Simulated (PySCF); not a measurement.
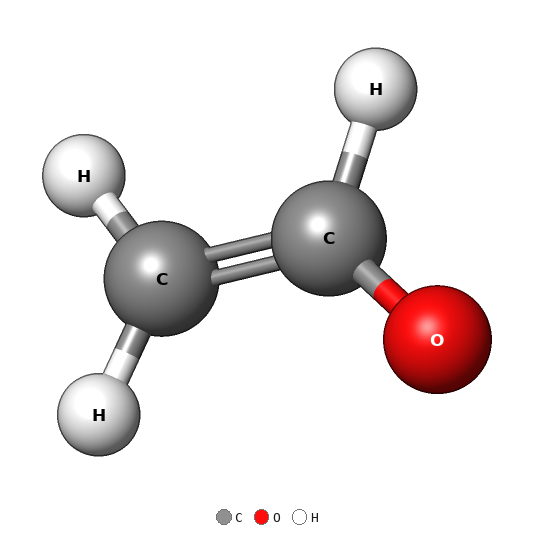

State: charge −1, singlet. The geometry was computed by an optimisation with GFN2-xTB. No frequency run is at hand to confirm it as a minimum. Method: CAM-B3LYP/def2-SVPD, gas phase (PySCF 2.14.0).

Question: Estimate the HOMO energy (Kohn–Sham orbital).

Answer: −0.97 eV.

Question: Estimate the mean static polarisability.

Answer: 43.4 bohr³.

The TDDFT CAM-B3LYP/def2-SVPD run behind this (6 atoms in its input) took 2.7 s (wall time) on one thread (processor not recorded).
